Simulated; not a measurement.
**Al3GaSb4: geometry relaxation (part 1 of 2)**

System: Al3GaSb4 (P-43m, 8 atoms in the cell).
Method: DFT PBE, scalar-relativistic, plane waves, PAW, no spin polarisation.

Figures and captions count atoms from 1; the log counts them from 0 in places.

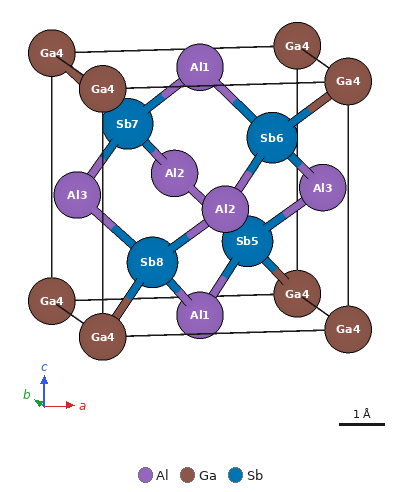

**Figure 1.** The starting structure (ball-and-stick view of the cell of the calculation, seen slightly off an axis; atoms are numbered from 1 in the order of the input). An atom can appear more than once, as a periodic image. Near neighbours in the periodic cell (some may lie outside the picture): Al has 4 Sb at 2.43 Å; Ga has 4 Sb at 2.50 Å; Sb has 3 Al at 2.43 Å and 1 Ga at 2.50 Å.

Input file:
```yaml
crystal:
  lattice:
    - [5.6468910971, 0.0, 0.0]
    - [0.0, 5.6468910971, 0.0]
    - [0.0, 0.0, 5.6468910971]
  atoms:
    - { symbol: Al, position: [0.5, 0.5, 0.0] }
    - { symbol: Al, position: [0.5, 0.0, 0.5] }
    - { symbol: Al, position: [0.0, 0.5, 0.5] }
    - { symbol: Ga, position: [0.0, 0.0, 0.0] }
    - { symbol: Sb, position: [0.74416343, 0.74416343, 0.25583657] }
    - { symbol: Sb, position: [0.74416343, 0.25583657, 0.74416343] }
    - { symbol: Sb, position: [0.25583657, 0.74416343, 0.74416343] }
    - { symbol: Sb, position: [0.25583657, 0.25583657, 0.25583657] }
basis:
  ecutwfc: 420
kpoints:
  mp_grid: { grid: [4, 4, 4] }
hamiltonian:
  xc: pbe
scf:
  occupations: { method: gaussian, width: 0.1 }
output:
  forces: true
  stress: true
  eigenvalues: true
relax:
  adjacent_minimum: "off"
  f_tol: 0.05
  max_steps: 80
  cell: { stress_tol: 0.5 }
```

Machine: 4 threads of Intel Xeon @ 2.50GHz (Skylake/Cascade Lake), 189 GiB of memory available, shared host.

Run as:
```bash
dft run input.yaml --threads 4 --pin off --max-ram 12288MiB --backend cpu --events-out ev --progress --plain --runs-dir out
```

What the program printed:
```
Engine: dft, x86_64-unknown-linux-gnu
Pseudopotentials: kind: paw
Pseudopotential: Al, paw, valence charge 3, recommended cutoff 420 eV (normal), Al.paw
Pseudopotential: Ga, paw, valence charge 13, recommended cutoff 420 eV (normal), Ga.paw
Pseudopotential: Sb, paw, valence charge 15, recommended cutoff 420 eV (normal), Sb.paw
Functional definition: PBE
  parameter kappa = 0.804
  parameter beta = 0.06672455060314922
  exchange = pbe_x(kappa = kappa, mu = beta*pi^2/3)
  correlation = pbe_c(beta = beta)
Crystal: 8 atoms, lattice volume = 180.065 Å³
Basis set: ecut = 420 eV, 3575 PW (Γ), exchange–correlation on 80×80×80 points (8 copies of the dense FFT grid, shifted against one another)
Bands: 50, of which v1, the nominal top of the filled ones, is band 41 counted from 1 (40 counted from 0)
Symmetry: 24 space group operations
Space group: P-43m (ITA 215), of the structure as read, at distance tolerance 5.6e-5 Å
k-points: 10 of 64 (time reversal used)
Non-local potential: Al, projectors of the file, l = 0: 2, l = 1: 2, l = 2: 1
Non-local potential: Ga, projectors of the file, l = 0: 2, l = 1: 2, l = 2: 3, l = 3: 1
Non-local potential: Sb, projectors of the file, l = 0: 2, l = 1: 2, l = 2: 2, l = 3: 2
PAW form: soft (Blöchl's): semilocal exchange-correlation on the pseudo side does not see the compensation charge
PAW one-centre angular grid: Al, 110 points (default); XC on 64 Gauss nodes
PAW one-centre angular grid: Ga, 590 points (default); XC on 64 Gauss nodes
PAW one-centre angular grid: Sb, 590 points (default); XC on 64 Gauss nodes
Initial density: superposition of atomic densities (neutral atoms: chi_scale 0, normalization atom), corrected by the library's trained network
Initial wavefunctions: pseudopotential atomic-orbital guess
Functional: x = pbe(κ = 0.804, μ = 0.2195149727645171), c = pbe(β = 0.06672455060314922)
SCF iter   1: F=—  HF=-31330.779531 eV  |F-HF|=—  |Δ(HF+E_count)|=         —  Δρ=8.19e-4  dr2=1.28e-3  ethr=1.77e-3  ⟨swp⟩=9.5  Hψ=2219  notcnv=0
preconditioner: auto → Resta (q_TF=auto, 2.393 Å⁻¹)  ε∞=3.7  [insulator: Δε(μ)=0.365 eV  Ē_g=10.891 eV  σ=0.100 eV  W_gap=0.99  n_scr=32 (ndim 8)  ℏωp=17.9 eV  f_vac=0.004  D(μ)=0.02/eV (n_scr^D=0)  ε∞_Penn≈3.7]
SCF iter   2: F=—  HF=-31330.777014 eV  |F-HF|=—  |Δ(HF+E_count)|=   2.52e-3  Δρ=7.08e-4  dr2=1.02e-3  ethr=1.56e-6  ⟨swp⟩=2.4  Hψ=995  notcnv=0
SCF iter   3: F=—  HF=-31330.776985 eV  |F-HF|=—  |Δ(HF+E_count)|=   2.83e-5  Δρ=2.37e-4  dr2=1.23e-4  ethr=1.24e-6  ⟨swp⟩=3.0  Hψ=873  notcnv=0
SCF iter   4: F=—  HF=-31330.777042 eV  |F-HF|=—  |Δ(HF+E_count)|=   5.63e-5  Δρ=9.20e-5  dr2=1.52e-5  ethr=1.49e-7  ⟨swp⟩=2.0  Hψ=673  notcnv=0
SCF iter   5: F=—  HF=-31330.777243 eV  |F-HF|=—  |Δ(HF+E_count)|=   2.01e-4  Δρ=7.28e-5  dr2=8.57e-6  ethr=1.86e-8  ⟨swp⟩=2.8  Hψ=873  notcnv=0
SCF iter   6: F=—  HF=-31330.777241 eV  |F-HF|=—  |Δ(HF+E_count)|=   1.50e-6  Δρ=4.39e-5  dr2=3.12e-6  ethr=1.05e-8  ⟨swp⟩=2.0  Hψ=671  notcnv=0
SCF iter   7: F=—  HF=-31330.777240 eV  |F-HF|=—  |Δ(HF+E_count)|=   8.23e-7  Δρ=1.08e-5  dr2=1.57e-7  ethr=3.81e-9  ⟨swp⟩=2.0  Hψ=873  notcnv=0
SCF iter   8: F=-31330.777240 eV  HF=-31330.777240 eV  |F-HF|=1.31e-10  |Δ(HF+E_count)|=   3.32e-8  Δρ=1.33e-6  dr2=5.35e-9  ethr=1.22e-10  ⟨swp⟩=9.5  Hψ=1943  notcnv=0
SCF 1 converged in 8 iterations: F = -31330.777240 eV  dr2 = 5.35e-9
  greatest PAW one-centre occupation: 0.996 electrons in one spin orbital (limit 2), on the Sb atom at site 6 (counted from 0), in its partial waves of l = 2
relax step   1: F+E_penalty+E_count = -31330.77724034 eV  Δ(F+E_penalty+E_count) = +0.000e0 eV  max|allowed force component| = 5.817e-1 eV/Å  Δτ_max = 0.0000 Å  P = +26.896 GPa  Ω = 180.065 Å³  (8 SCF iters, dr2 threshold 1.00e-7 eV, accepted)
Crystal: 8 atoms, lattice volume = 207.734 Å³
Basis set: ecut = 420 eV, 3959 PW (Γ), exchange–correlation on 80×80×80 points (8 copies of the dense FFT grid, shifted against one another)
Initial density: handed on by an earlier stage of this run
Initial wavefunctions: those handed on with the density
iter 1 solved again at ethr=1.30e-4 eV; its pass at ethr=3.10e-3 eV (dr2=1.07e-1 eV) is discarded
SCF iter   1: F=—  HF=-31333.901852 eV  |F-HF|=—  |Δ(HF+E_count)|=         —  Δρ=6.09e-3  dr2=1.07e-1  ethr=1.30e-4  ⟨swp⟩=1.1  Hψ=2940  notcnv=0
preconditioner: auto → Resta (q_TF=auto, 2.337 Å⁻¹)  ε∞=3.6  [insulator: Δε(μ)=0.656 eV  Ē_g=10.386 eV  σ=0.100 eV  W_gap=1.00  n_scr=32 (ndim 8)  ℏωp=16.7 eV  f_vac=0.032  D(μ)=0.00/eV (n_scr^D=0)  ε∞_Penn≈3.6]
SCF iter   2: F=—  HF=-31333.887314 eV  |F-HF|=—  |Δ(HF+E_count)|=   1.45e-2  Δρ=3.46e-3  dr2=3.39e-2  ethr=1.30e-4  ⟨swp⟩=2.0  Hψ=538  notcnv=0
SCF iter   3: F=—  HF=-31333.891618 eV  |F-HF|=—  |Δ(HF+E_count)|=   4.30e-3  Δρ=8.45e-4  dr2=2.55e-3  ethr=4.14e-5  ⟨swp⟩=2.0  Hψ=611  notcnv=0
SCF iter   4: F=—  HF=-31333.893596 eV  |F-HF|=—  |Δ(HF+E_count)|=   1.98e-3  Δρ=2.71e-4  dr2=1.80e-4  ethr=3.11e-6  ⟨swp⟩=2.7  Hψ=887  notcnv=0
SCF iter   5: F=—  HF=-31333.893854 eV  |F-HF|=—  |Δ(HF+E_count)|=   2.59e-4  Δρ=1.41e-4  dr2=3.38e-5  ethr=2.19e-7  ⟨swp⟩=2.0  Hψ=909  notcnv=0
SCF iter   6: F=—  HF=-31333.893858 eV  |F-HF|=—  |Δ(HF+E_count)|=   3.98e-6  Δρ=5.76e-5  dr2=5.62e-6  ethr=4.13e-8  ⟨swp⟩=3.0  Hψ=759  notcnv=0
SCF iter   7: F=-31333.893864 eV  HF=-31333.893863 eV  |F-HF|=5.72e-7  |Δ(HF+E_count)|=   4.88e-6  Δρ=1.25e-5  dr2=2.99e-7  ethr=9.76e-10  ⟨swp⟩=6.5  Hψ=2620  notcnv=0
the search or the solves at the SCF's close seem to have found levels that the self-consistency loop had missed (the run counts 1). By its estimate they hold under 1e-12 electrons; where the run keeps them, the occupations were computed again with them
SCF 2 converged in 7 iterations: F = -31333.893864 eV  dr2 = 2.99e-7
  greatest PAW one-centre occupation: 0.995 electrons in one spin orbital (limit 2), on the Sb atom at site 4 (counted from 0), in its partial waves of l = 2
relax step   2: F+E_penalty+E_count = -31333.89386392 eV  Δ(F+E_penalty+E_count) = -3.117e0 eV  max|allowed force component| = 1.621e-1 eV/Å  Δτ_max = 0.0386 Å  P = +9.966 GPa  Ω = 207.734 Å³  energy of the carried Pulay correction = -7.332e-3 eV  (7 SCF iters, dr2 threshold 8.00e-7 eV, accepted)
Crystal: 8 atoms, lattice volume = 228.478 Å³
Basis set: ecut = 420 eV, 4457 PW (Γ), exchange–correlation on 80×80×80 points (8 copies of the dense FFT grid, shifted against one another)
iter 1 solved again at ethr=4.53e-5 eV; its pass at ethr=3.10e-3 eV (dr2=3.72e-2 eV) is discarded
SCF iter   1: F=—  HF=-31334.685308 eV  |F-HF|=—  |Δ(HF+E_count)|=         —  Δρ=3.39e-3  dr2=3.69e-2  ethr=4.53e-5  ⟨swp⟩=1.9  Hψ=2875  notcnv=0
preconditioner: auto → Resta (q_TF=auto, 2.300 Å⁻¹)  ε∞=3.5  [insulator: Δε(μ)=0.502 eV  Ē_g=10.017 eV  σ=0.100 eV  W_gap=1.00  n_scr=56 (ndim 8)  ℏωp=15.9 eV  f_vac=0.039  D(μ)=0.00/eV (n_scr^D=0)  ε∞_Penn≈3.5]
SCF iter   2: F=—  HF=-31334.681338 eV  |F-HF|=—  |Δ(HF+E_count)|=   3.97e-3  Δρ=2.03e-3  dr2=1.39e-2  ethr=4.50e-5  ⟨swp⟩=1.2  Hψ=503  notcnv=0
SCF iter   3: F=—  HF=-31334.683251 eV  |F-HF|=—  |Δ(HF+E_count)|=   1.91e-3  Δρ=6.50e-4  dr2=1.05e-3  ethr=1.69e-5  ⟨swp⟩=2.0  Hψ=710  notcnv=0
SCF iter   4: F=—  HF=-31334.683234 eV  |F-HF|=—  |Δ(HF+E_count)|=   1.71e-5  Δρ=3.16e-4  dr2=2.74e-4  ethr=1.28e-6  ⟨swp⟩=3.0  Hψ=835  notcnv=0
SCF iter   5: F=—  HF=-31334.683237 eV  |F-HF|=—  |Δ(HF+E_count)|=   2.59e-6  Δρ=1.13e-4  dr2=3.77e-5  ethr=3.35e-7  ⟨swp⟩=2.0  Hψ=735  notcnv=0
SCF iter   6: F=—  HF=-31334.683320 eV  |F-HF|=—  |Δ(HF+E_count)|=   8.30e-5  Δρ=2.84e-5  dr2=2.07e-6  ethr=4.60e-8  ⟨swp⟩=2.0  Hψ=794  notcnv=0
SCF iter   7: F=-31334.683326 eV  HF=-31334.683326 eV  |F-HF|=1.25e-7  |Δ(HF+E_count)|=   6.29e-6  Δρ=6.11e-6  dr2=7.71e-8  ethr=9.76e-10  ⟨swp⟩=9.1  Hψ=2549  notcnv=0
SCF 3 converged in 7 iterations: F = -31334.683326 eV  dr2 = 7.71e-8
relax step   3: F+E_penalty+E_count = -31334.68332622 eV  Δ(F+E_penalty+E_count) = -7.895e-1 eV  max|allowed force component| = 5.041e-2 eV/Å  Δτ_max = 0.0115 Å  P = +2.704 GPa  Ω = 228.478 Å³  energy of the carried Pulay correction = -1.218e-2 eV  (7 SCF iters, dr2 threshold 8.00e-7 eV, accepted)
Crystal: 8 atoms, lattice volume = 237.289 Å³
Basis set: ecut = 420 eV, 4697 PW (Γ), exchange–correlation on 80×80×80 points (8 copies of the dense FFT grid, shifted against one another)
iter 1 solved again at ethr=6.76e-6 eV; its pass at ethr=3.10e-3 eV (dr2=5.54e-3 eV) is discarded
SCF iter   1: F=—  HF=-31334.768064 eV  |F-HF|=—  |Δ(HF+E_count)|=         —  Δρ=1.30e-3  dr2=5.32e-3  ethr=6.76e-6  ⟨swp⟩=2.7  Hψ=2882  notcnv=0
preconditioner: auto → Resta (q_TF=auto, 2.285 Å⁻¹)  ε∞=3.5  [insulator: Δε(μ)=0.434 eV  Ē_g=9.881 eV  σ=0.100 eV  W_gap=1.00  n_scr=56 (ndim 8)  ℏωp=15.6 eV  f_vac=0.030  D(μ)=0.01/eV (n_scr^D=0)  ε∞_Penn≈3.5]
SCF iter   2: F=—  HF=-31334.767450 eV  |F-HF|=—  |Δ(HF+E_count)|=   6.13e-4  Δρ=7.74e-4  dr2=2.06e-3  ethr=6.49e-6  ⟨swp⟩=1.1  Hψ=502  notcnv=0
SCF iter   3: F=—  HF=-31334.767627 eV  |F-HF|=—  |Δ(HF+E_count)|=   1.77e-4  Δρ=1.99e-4  dr2=1.16e-4  ethr=2.51e-6  ⟨swp⟩=2.0  Hψ=710  notcnv=0
SCF iter   4: F=—  HF=-31334.767454 eV  |F-HF|=—  |Δ(HF+E_count)|=   1.74e-4  Δρ=1.14e-4  dr2=3.30e-5  ethr=1.41e-7  ⟨swp⟩=3.0  Hψ=800  notcnv=0
SCF iter   5: F=—  HF=-31334.767471 eV  |F-HF|=—  |Δ(HF+E_count)|=   1.67e-5  Δρ=3.89e-5  dr2=4.91e-6  ethr=4.03e-8  ⟨swp⟩=2.0  Hψ=731  notcnv=0
SCF iter   6: F=-31334.767483 eV  HF=-31334.767482 eV  |F-HF|=6.53e-7  |Δ(HF+E_count)|=   1.12e-5  Δρ=9.31e-6  dr2=2.42e-7  ethr=9.76e-10  ⟨swp⟩=6.9  Hψ=2627  notcnv=0
SCF 4 converged in 6 iterations: F = -31334.767483 eV  dr2 = 2.42e-7
  greatest PAW one-centre occupation: 0.995 electrons in one spin orbital (limit 2), on the Sb atom at site 6 (counted from 0), in its partial waves of l = 2
relax step   4: F+E_penalty+E_count = -31334.76748252 eV  Δ(F+E_penalty+E_count) = -8.416e-2 eV  max|allowed force component| = 5.353e-3 eV/Å  Δτ_max = 0.0058 Å  P = +0.446 GPa  Ω = 237.289 Å³  energy of the carried Pulay correction = -1.410e-2 eV  (6 SCF iters, dr2 threshold 8.00e-7 eV, accepted)
Basis set: ecut = 420 eV, 4697 PW (Γ), exchange–correlation on 90×90×90 points (8 copies of the dense FFT grid, shifted against one another)
Initial wavefunctions: pseudopotential atomic-orbital guess (no wavefunctions were taken with the density)
iter 1 solved again at ethr=1.14e-6 eV; its pass at ethr=3.10e-3 eV (dr2=9.35e-4 eV) is discarded
SCF iter   1: F=—  HF=-31334.781721 eV  |F-HF|=—  |Δ(HF+E_count)|=         —  Δρ=1.02e-3  dr2=1.05e-4  ethr=1.14e-6  ⟨swp⟩=2.9  Hψ=3145  notcnv=0
preconditioner: auto → Resta (q_TF=auto, 2.285 Å⁻¹)  ε∞=3.5  [insulator: Δε(μ)=0.439 eV  Ē_g=9.885 eV  σ=0.100 eV  W_gap=1.00  n_scr=56 (ndim 8)  ℏωp=15.6 eV  f_vac=0.026  D(μ)=0.00/eV (n_scr^D=0)  ε∞_Penn≈3.5]
SCF iter   2: F=—  HF=-31334.803155 eV  |F-HF|=—  |Δ(HF+E_count)|=   2.14e-2  Δρ=5.25e-4  dr2=3.36e-5  ethr=1.28e-7  ⟨swp⟩=2.0  Hψ=711  notcnv=0
SCF iter   3: F=—  HF=-31334.809657 eV  |F-HF|=—  |Δ(HF+E_count)|=   6.50e-3  Δρ=1.90e-4  dr2=4.48e-6  ethr=4.10e-8  ⟨swp⟩=2.0  Hψ=711  notcnv=0
SCF iter   4: F=—  HF=-31334.810639 eV  |F-HF|=—  |Δ(HF+E_count)|=   9.82e-4  Δρ=1.95e-5  dr2=4.17e-7  ethr=5.47e-9  ⟨swp⟩=2.0  Hψ=711  notcnv=0
SCF iter   5: F=—  HF=-31334.810646 eV  |F-HF|=—  |Δ(HF+E_count)|=   6.50e-6  Δρ=4.17e-6  dr2=6.77e-8  ethr=5.09e-10  ⟨swp⟩=2.0  Hψ=710  notcnv=0
SCF iter   6: F=—  HF=-31334.810646 eV  |F-HF|=—  |Δ(HF+E_count)|=   1.21e-7  Δρ=1.45e-6  dr2=8.89e-9  ethr=8.26e-11  ⟨swp⟩=2.0  Hψ=710  notcnv=0
SCF iter   7: F=-31334.810646 eV  HF=-31334.810646 eV  |F-HF|=7.46e-10  |Δ(HF+E_count)|=   2.69e-8  Δρ=3.96e-7  dr2=6.27e-10  ethr=9.76e-12  ⟨swp⟩=5.6  Hψ=1753  notcnv=0
SCF 5 converged in 7 iterations: F = -31334.810646 eV  dr2 = 6.27e-10
  greatest PAW one-centre occupation: 0.995 electrons in one spin orbital (limit 2), on the Sb atom at site 7 (counted from 0), in its partial waves of l = 2
relax step   5: F+E_penalty+E_count = -31334.81064586 eV  Δ(F+E_penalty+E_count) = -4.316e-2 eV  max|allowed force component| = 5.991e-3 eV/Å  Δτ_max = 0.0000 Å  P = +0.751 GPa  Ω = 237.289 Å³  stress off target by 7.51e-1 GPa  SCF on the basis re-selected at this cell (its energy is not comparable with the rows above)  (7 SCF iters)
basis re-selected at this cell: Δ(F+E_penalty+E_count) = -4.316e-2 eV, ΔP = +0.305 GPa vs the last step (what re-selecting the basis moved, of the pressure what is left beyond the Pulay correction that the steps carried, after the strain that the cell walked since its last selection, with what the two solves' SCF thresholds leave and, on support functions, any second-order correction that the steps lacked; it is no measure of the basis error at this ecutwfc). The dense FFT grid was sized anew with the basis: this SCF ran on 45×45×45 points, the steps before it on 40×40×40, so part of this shift can come from that change (see relax.cell in the input reference). This SCF's stress stands 7.51e-1 GPa from its target on what of the cell is left free (relax.cell.stress_tol is 5.00e-1 GPa) and its largest allowed force component is 5.99e-3 eV/Å (relax.f_tol is 5.00e-2 eV/Å): not within both, so this SCF does not close the relaxation
Crystal: 8 atoms, lattice volume = 240.372 Å³
iter 1 solved again at ethr=6.72e-7 eV; its pass at ethr=3.10e-3 eV (dr2=5.51e-4 eV) is discarded
SCF iter   1: F=—  HF=-31334.818226 eV  |F-HF|=—  |Δ(HF+E_count)|=         —  Δρ=4.13e-4  dr2=5.68e-4  ethr=6.72e-7  ⟨swp⟩=2.7  Hψ=2818  notcnv=0
preconditioner: auto → Resta (q_TF=auto, 2.281 Å⁻¹)  ε∞=3.5  [insulator: Δε(μ)=0.410 eV  Ē_g=9.834 eV  σ=0.100 eV  W_gap=1.00  n_scr=56 (ndim 8)  ℏωp=15.5 eV  f_vac=0.029  D(μ)=0.01/eV (n_scr^D=0)  ε∞_Penn≈3.5]
SCF iter   2: F=—  HF=-31334.818138 eV  |F-HF|=—  |Δ(HF+E_count)|=   8.82e-5  Δρ=2.48e-4  dr2=2.21e-4  ethr=6.72e-7  ⟨swp⟩=1.0  Hψ=500  notcnv=0
SCF iter   3: F=—  HF=-31334.818147 eV  |F-HF|=—  |Δ(HF+E_count)|=   9.43e-6  Δρ=4.30e-5  dr2=8.37e-6  ethr=2.70e-7  ⟨swp⟩=2.0  Hψ=637  notcnv=0
SCF iter   4: F=—  HF=-31334.818156 eV  |F-HF|=—  |Δ(HF+E_count)|=   8.78e-6  Δρ=2.23e-5  dr2=1.14e-6  ethr=1.02e-8  ⟨swp⟩=2.0  Hψ=710  notcnv=0
SCF iter   5: F=-31334.818157 eV  HF=-31334.818157 eV  |F-HF|=9.32e-8  |Δ(HF+E_count)|=   1.26e-6  Δρ=1.20e-5  dr2=3.54e-7  ethr=9.76e-10  ⟨swp⟩=7.2  Hψ=2184  notcnv=0
SCF 6 converged in 5 iterations: F = -31334.818157 eV  dr2 = 3.54e-7
relax step   6: F+E_penalty+E_count = -31334.81815699 eV  Δ(F+E_penalty+E_count) = -7.511e-3 eV  max|allowed force component| = 1.161e-3 eV/Å  Δτ_max = 0.0004 Å  P = +0.104 GPa  Ω = 240.372 Å³  energy of the carried Pulay correction = -6.519e-4 eV  (5 SCF iters, dr2 threshold 8.00e-7 eV, accepted)
iter 1 solved again at ethr=7.31e-7 eV; its pass at ethr=3.10e-3 eV (dr2=5.99e-4 eV) is discarded
SCF iter   1: F=—  HF=-31334.818177 eV  |F-HF|=—  |Δ(HF+E_count)|=         —  Δρ=9.44e-5  dr2=7.27e-7  ethr=7.31e-7  ⟨swp⟩=3.0  Hψ=3236  notcnv=0
eigensolver tolerance schedule: the retry pair's looser diagonalisation over-reported the residual by 823.55 of it (diagonalisation noise at 0.24 of the residual, at the tolerance the schedule requests for it); recorded, not acted on — ethr = c·dr2/N_el stays at c = 1.0e-1
preconditioner: auto → Resta (q_TF=auto, 2.281 Å⁻¹)  ε∞=3.5  [insulator: Δε(μ)=0.411 eV  Ē_g=9.835 eV  σ=0.100 eV  W_gap=1.00  n_scr=56 (ndim 8)  ℏωp=15.5 eV  f_vac=0.028  D(μ)=0.01/eV (n_scr^D=0)  ε∞_Penn≈3.5]
SCF iter   2: F=—  HF=-31334.818614 eV  |F-HF|=—  |Δ(HF+E_count)|=   4.37e-4  Δρ=4.83e-5  dr2=2.95e-7  ethr=8.86e-10  ⟨swp⟩=2.6  Hψ=960  notcnv=0
SCF iter   3: F=—  HF=-31334.818736 eV  |F-HF|=—  |Δ(HF+E_count)|=   1.22e-4  Δρ=2.51e-5  dr2=8.99e-8  ethr=3.59e-10  ⟨swp⟩=2.0  Hψ=689  notcnv=0
SCF iter   4: F=—  HF=-31334.818779 eV  |F-HF|=—  |Δ(HF+E_count)|=   4.28e-5  Δρ=6.66e-6  dr2=1.38e-8  ethr=1.10e-10  ⟨swp⟩=2.0  Hψ=662  notcnv=0
SCF iter   5: F=-31334.818782 eV  HF=-31334.818782 eV  |F-HF|=6.67e-8  |Δ(HF+E_count)|=   3.02e-6  Δρ=1.06e-6  dr2=1.16e-9  ethr=9.76e-12  ⟨swp⟩=6.2  Hψ=1779  notcnv=0
SCF 7 converged in 5 iterations: F = -31334.818782 eV  dr2 = 1.16e-9
relax step   7: F+E_penalty+E_count = -31334.81878187 eV  Δ(F+E_penalty+E_count) = -6.249e-4 eV  max|allowed force component| = 1.150e-3 eV/Å  Δτ_max = 0.0000 Å  P = +0.101 GPa  Ω = 240.372 Å³  stress off target by 1.01e-1 GPa  SCF on the basis re-selected at this cell (its energy is not comparable with the rows above)  (5 SCF iters)
```

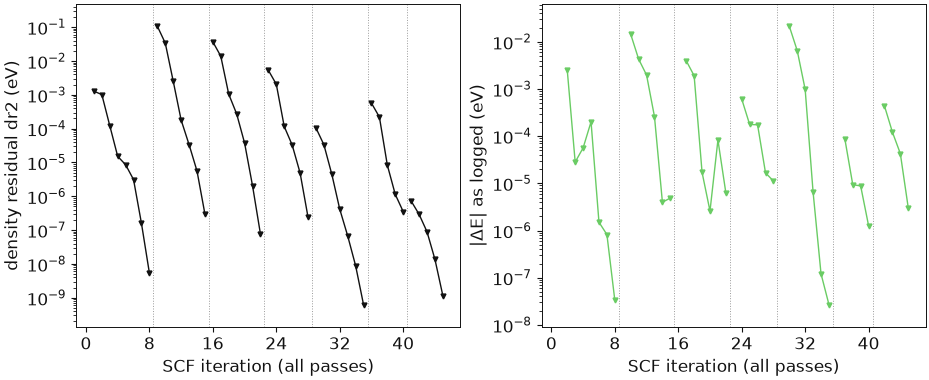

**Figure 2.** Convergence of the self-consistent field: density residual dr2 and size of the energy change against the SCF iteration. The dotted lines part the SCF passes of the relaxation: geometry steps, rejected trials and re-solves on a re-selected basis. The 7 passes take 5 to 8 iterations each, 45 in all.

The PBE cell relaxation behind this (8 atoms in its input) took 41 s of wall time on 4 threads of Intel Xeon at 2.5 GHz (Skylake/Cascade Lake). The machine was shared with other jobs. The program was a development build.
